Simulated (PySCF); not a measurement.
# CoCl₄ (charge −1): property calculation

The run: property calculation of CoCl₄, charge −1, multiplicity 5, SMILES [Cl][Co-]([Cl])([Cl])[Cl]. Method and program: HF/cc-pVTZ, UHF (PySCF 2.14.0).

The run did not end well. The geometry comes from this level: GFN2-xTB.

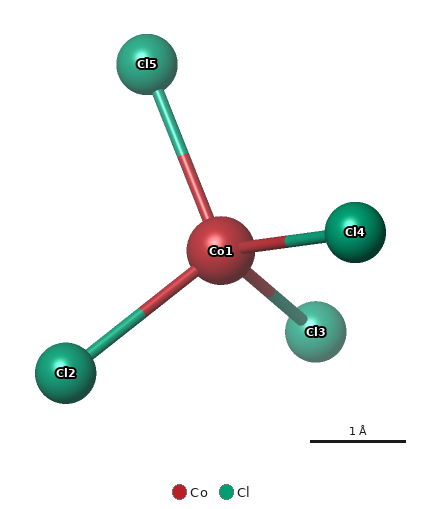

**Figure 1.** The structure (ball-and-stick view, seen at a tilt; atoms are numbered from 1 in the order of the input). Sticks mark near contacts. Bond lengths as drawn: Cl–Co 2.17 Å.

**Outcome**

- outcome: stopped at the time limit
- basis functions: 204
- hardware: 1 thread of Arm Neoverse V2, 24 GiB of memory available, shared host
- wall time: 23 min
- peak memory: 0.35 GiB

**Diagnosis**

The run was cut off by its time limit, so the output is incomplete.

**The input (input.py)**
```python
# [CoCl4]-
from pyscf import gto

mol = gto.Mole()
mol.atom = '''
Co     0.001172    -0.000813     0.000586
Cl     0.018179    -0.031294     4.100063
Cl     3.858840     0.020088    -1.386171
Cl    -1.946286     3.351902    -1.330632
Cl    -1.931905    -3.339883    -1.383865
'''
mol.unit = 'bohr'
mol.spin = 4
mol.max_memory = 1860
mol.basis = 'cc-pvtz'
mol.verbose = 3
mol.charge = -1
mol.build()

hf = mol.UHF()
hf = hf.density_fit(auxbasis='def2-svp-ri')
hf.conv_tol = 1e-10
hf.kernel()
if not hf.converged:
    hf = hf.newton().run(hf.mo_coeff, hf.mo_occ)

e_tot = hf.e_tot
print('E(%s) = %.9f' % ('HF', e_tot))
dip = hf.dip_moment()
pop, q = hf.mulliken_pop()
quad = hf.quad_moment()
```

Run as:
```bash
OMP_NUM_THREADS=1 python input.py
```

**What the program printed**
```
WARN: HOMO 0.168643788439839 >= LUMO 0.13600804433197

WARN: HOMO -0.727073002217179 >= LUMO -0.95840395631937

WARN: HOMO -0.600248010431556 >= LUMO -0.634137910007821

SCF not converged.
SCF energy = -3221.85345323587 after 50 cycles  <S^2> = 6.0623735  2S+1 = 5.0248875
```
